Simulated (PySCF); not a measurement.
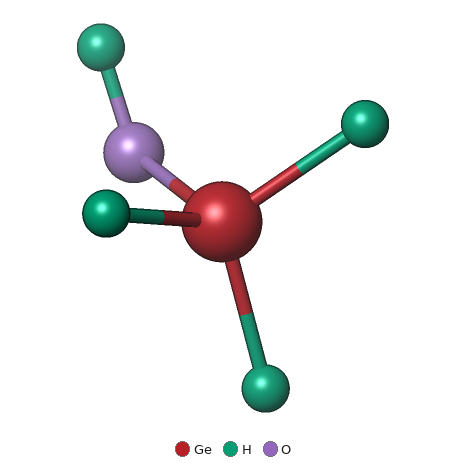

The geometry was computed by an optimisation with PBE0-D4/def2-TZVP. No frequency run is at hand to confirm it as a minimum. Level of theory: RHF-CCSD(T), frozen core/def2-TZVPP, density fitting (PySCF 2.14.0).

What does the calculation give?

The species is GeH₄O.
- T1 diagnostic: 0.011

Time and hardware: the CCSD(T)/def2-TZVPP run behind this (6 atoms in its input) took 1.9 min of wall time on 4 threads of Intel Xeon at 2.5 GHz. The host was shared with other jobs, which can slow a run.
